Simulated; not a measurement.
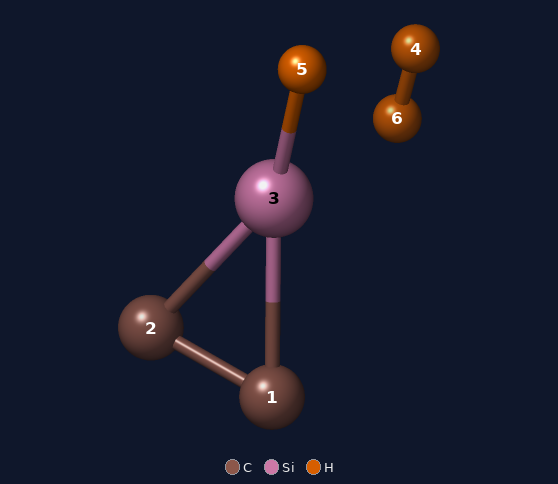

Charge +1, singlet. The computed structure is the end point of a PBE0-D4/def2-TZVP optimisation. No frequency run is at hand to confirm it as a minimum.

What are the angles C2–C1–Si3, C1–Si3–C2, C1–Si3–H5?

```json
{"angle": "C2–C1–Si3", "degrees": "68.7"}
{"angle": "C1–Si3–C2", "degrees": "42.5"}
{"angle": "C1–Si3–H5", "degrees": "152.2"}
```

The PBE0-D4/def2-TZVP run behind this (6 atoms in its input) needed 32 s of wall time on 2 threads of Arm Neoverse V1. The host was shared with other jobs. The program was a development build.
